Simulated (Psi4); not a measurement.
# BrI (iodine monobromide): tau-HCTHh/STO-3G (Cholesky decomposition)

Aim: the electrostatic solvation energy at fixed shape (ddPCM, carbon tetrachloride) of BrI (iodine monobromide) at tau-HCTHh/STO-3G (Cholesky decomposition), from 2 runs. 

Program for the calculation: Psi4 1.11.

## (1) The system as given

The species is BrI (2 atoms), typed as a singlet with charge 0. SMILES: `BrI`. Geometry: relaxed at GFN2-xTB.

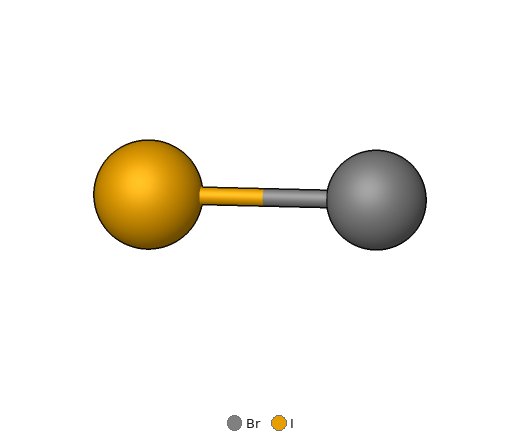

Viewed from a chosen angle; bromine grey, iodine amber.

## (2) Energy and one-electron properties at tau-HCTHh/STO-3G (Cholesky decomposition)

Contents of bri.xyz:

```xyz
2
BrI
Br     0.000000     0.000000     0.000000
I      0.000000     0.000000     2.457970
```

Contents of calc.py:

```python
import psi4

psi4.set_memory('1600 MB')
psi4.set_num_threads(1)
psi4.set_output_file('run.log', False)

with open('bri.xyz') as f:
    atoms = ''.join(f.readlines()[2:])
molecule = psi4.geometry('0 1\n' + atoms + 'symmetry c1')

psi4.set_options(dict(basis='STO-3G', scf_type='cd'))

e_tot, wfn = psi4.energy("t-hcthh", return_wfn=True)
psi4.oeprop(wfn, "LOWDIN_CHARGES", "MBIS_CHARGES", "ESP_AT_NUCLEI", title="T-HCTHH")
print(f'total energy {e_tot:.8f} hartree = {e_tot * 27.211386:.5f} eV')
```

Command:

```
$ python calc.py
```

run.log:

```text
io,

    h
    h
    h

    -----------------------------------------------------------------------

    Memory:     1.5 GiB
    Threads:    1
                ecpint, einsums, f̶o̶r̶t̶e̶, gauxc, gcp, g̶d̶m̶a̶, geometric, g̶p̶u̶_̶d̶f̶c̶c̶,
                i̶n̶t̶e̶g̶r̶a̶t̶o̶r̶x̶x̶, i̶p̶i̶, libefp, m̶d̶i̶, m̶p̶2̶d̶, m̶r̶c̶c̶, ooo,
                o̶p̶e̶n̶f̶e̶r̶m̶i̶o̶n̶p̶s̶i̶4̶, pcmsolver, p̶s̶i̶4̶f̶o̶c̶k̶c̶i̶, p̶s̶i̶x̶a̶s̶,
                p̶y̶e̶i̶n̶s̶u̶m̶s̶, r̶e̶s̶p̶, s̶i̶m̶i̶n̶t̶, s̶n̶s̶m̶p̶2̶,
                v̶2̶r̶d̶m̶_̶c̶a̶s̶s̶c̶f̶

   => Loading Basis Set <=

    Name: STO-3G
    Role: ORBITAL
    Keyword: BASIS

         ---------------------------------------------------------
                                   SCF
                              RKS Reference
                        1 Threads,   1525 MiB Core
         ---------------------------------------------------------

  ==> Geometry <==

    Molecular point group: c1
    Full point group: C_inf_v

    Geometry (in Angstrom), charge = 0, multiplicity = 1:

[... 124 lines left out ...]
                        Total Energy        Delta E     RMS |[F,P]|
[... 2 lines left out ...]
   @RKS iter   1: -9399.59066795305989   -1.79730e+00   2.31423e-03 ADIIS/DIIS
[... 1 line left out ...]
   @RKS iter   3: -9399.59541773475212   -1.38229e-03   4.96691e-04 ADIIS/DIIS
[... 1 line left out ...]
   @RKS iter   5: -9399.59623734274282   -1.73586e-06   2.97765e-07 DIIS
[... 1 line left out ...]
  Energy and wave function converged.
[... 27 lines left out ...]
  @RKS Final Energy: -9399.59623734303568
[... 4 lines left out ...]
    One-Electron Energy =              -13798.3576867582232808
[... 1 line left out ...]
    DFT Exchange-Correlation Energy =    -229.4732770295633486
[... 1 line left out ...]
    VV10 Nonlocal Energy =                  0.0000000000000000
[... 15 lines left out ...]
 Dipole X            :          0.0000000            0.0000000            0.0000000
[... 1 line left out ...]
 Dipole Z            :          5.8483744           -5.8446152            0.0037592
[... 22 lines left out ...]
  Total alpha = 44.00000, Total beta = 44.00000, Total charge = -0.00000
  ==> Computing MBIS Charges <==

  Electron Count from Grid (Expected Number): 87.99999 (88.00000)
  Difference: -0.00001

  MBIS Charges: (a.u.)
   Center  Symbol  Z      Pop.       Charge
      1      BR   35   35.059897   -0.059897
      2       I   53   52.940094    0.059906

  MBIS Dipoles: [e a0]
   Center  Symbol  Z        X           Y           Z
      1      BR   35   -0.000000   -0.000000   -0.024109
      2       I   53    0.000000    0.000000   -0.250318

  MBIS Quadrupoles: [e a0^2]
   Center  Symbol  Z      XX        XY        XZ        YY        YZ        ZZ
      1      BR   35   -12.4297   -0.0000   -0.0000   -12.4297    0.0000   -11.7395
      2       I   53   -19.7074   -0.0000   -0.0000   -19.7074   -0.0000   -18.2939

  MBIS Octupoles: [e a0^3]
   Center  Symbol  Z      XXX       XXY       XXZ       XYY       XYZ       XZZ       YYY       YYZ       YZZ       ZZZ
      1      BR   35   -0.0000   -0.0000   -0.3900    0.0000    0.0000    0.0000   -0.0000   -0.3900   -0.0000   -3.1168
      2       I   53    0.0000    0.0000   -0.4079    0.0000   -0.0000   -0.0000    0.0000   -0.4079   -0.0000    2.6680

  MBIS Radial Moments:
   Center  Symbol  Z      [a0^2]      [a0^3]      [a0^4]
      1      BR   35   36.598816   77.472963   200.356051
      2       I   53   57.708761   131.305154   366.994163

  MBIS Valence Widths: [a0]
   Center  Symbol  Z     Width
      1      BR   35    0.538803
      2       I   53    0.584599

  MBIS Valence Charges: (a.u.)
   Center  Symbol  Z     Charge
      1      BR   35   -9.423021
      2       I   53   -11.340289
```

The script printed:

```text
total energy -9399.59623734 hartree = -255776.04146 eV
```

Wall time 7.5 s (1 thread of INTEL XEON PLATINUM 8581C at 2.30GHz (Emerald Rapids), shared host); peak memory 0.28 GiB.

Atomic charges (e):

| atom | Löwdin | MBIS |
| --- | --- | --- |
| Br1 | -0.037 | -0.060 |
| I2 | +0.037 | +0.060 |

## (3) The charge distribution at tau-HCTHh/STO-3G (Cholesky decomposition, ddPCM carbon tetrachloride)

Contents of job.json:

```json
{
  "schema_name": "qcschema_input",
  "schema_version": 1,
  "molecule": {
    "schema_name": "qcschema_molecule",
    "schema_version": 2,
    "symbols": ["Br", "I"],
    "geometry": [0.0, 0.0, 0.0, 0.0, 0.0, 4.64489012],
    "molecular_charge": 0,
    "molecular_multiplicity": 1,
    "fix_symmetry": "c1"
  },
  "driver": "energy",
  "model": {
    "method": "t-hcthh",
    "basis": "STO-3G"
  },
  "keywords": {
    "scf_type": "cd",
    "ddx": true,
    "ddx_model": "pcm",
    "ddx_solvent": "carbontetrachloride",
    "ddx_radii_set": "uff",
    "scf_properties": ["LOWDIN_CHARGES", "MBIS_CHARGES", "ESP_AT_NUCLEI"]
  }
}
```

Command:

```
$ psi4 --qcschema job.json -n 1 --memory 1600MB
```

stdout, shortened:

```text
[...]
  Running in c1 symmetry.
[...]
  Nuclear repulsion =  399.363591403966325
[...]
  Multiplicity = 1
[...]
  Nalpha       = 44
  Nbeta        = 44
[...]
   @RKS iter   1: -9399.59109069507213   -1.79772e+00   2.29596e-03 DIIS/ADIIS
[...]
   @RKS iter   5: -9399.59653991164669   -9.81145e-07   1.73475e-07 DIIS
[...]
```

The result, in JSON:

```text
{
 "driver": "energy",
 "model": {
  "method": "t-hcthh",
  "basis": "STO-3G"
 },
 "success": true,
 "return_result": -9399.596539911647,
 "properties": {
  "calcinfo_nbasis": 45,
  "calcinfo_nmo": 45,
  "calcinfo_nalpha": 44,
  "calcinfo_nbeta": 44,
  "calcinfo_natom": 2,
  "nuclear_repulsion_energy": 399.3635914039663,
  "return_energy": -9399.596539911647,
  "scf_one_electron_energy": -13798.355309627583,
  "scf_two_electron_energy": 4228.868833201513,
  "scf_xc_energy": -229.473351803909,
  "scf_dipole_moment": [1.4201606405897385e-14, -9.162795245548146e-15, 0.009888760247866557],
  "scf_total_energy": -9399.596539911647,
  "scf_iterations": 5
 }
}
```

It took 8.1 s on 1 thread of INTEL XEON PLATINUM 8581C at 2.30GHz (Emerald Rapids), shared host; peak memory 0.29 GiB.

Atomic charges (e):

| atom | Löwdin | MBIS |
| --- | --- | --- |
| Br1 | -0.038 | -0.061 |
| I2 | +0.038 | +0.061 |

## (4) Results

At tau-HCTHh/STO-3G (Cholesky decomposition):

```
                                               quantity           value
                                gas phase: total energy  -9399.59624 Eh
                               gas phase: dipole moment          0.01 D
                                 gas phase: HOMO energy        -4.57 eV
                                 gas phase: LUMO energy        -0.41 eV
                               gas phase: HOMO–LUMO gap         4.16 eV
              ddPCM, carbon tetrachloride: total energy  -9399.59654 Eh
             ddPCM, carbon tetrachloride: dipole moment          0.03 D
               ddPCM, carbon tetrachloride: HOMO energy        -4.47 eV
               ddPCM, carbon tetrachloride: LUMO energy        -0.30 eV
             ddPCM, carbon tetrachloride: HOMO–LUMO gap         4.17 eV
ddPCM, carbon tetrachloride: solvent term in the energy     -0.8 kJ/mol
       energy change from gas to solvent at fixed shape       -0.008 eV
```

In words: The solvent model (ddPCM, carbon tetrachloride) lowers the energy by 0.01 eV (−0.2 kcal/mol) at the same shape. It holds the electrostatic part alone, without cavity or dispersion terms. Relativity is left out although the molecule holds a heavy atom.
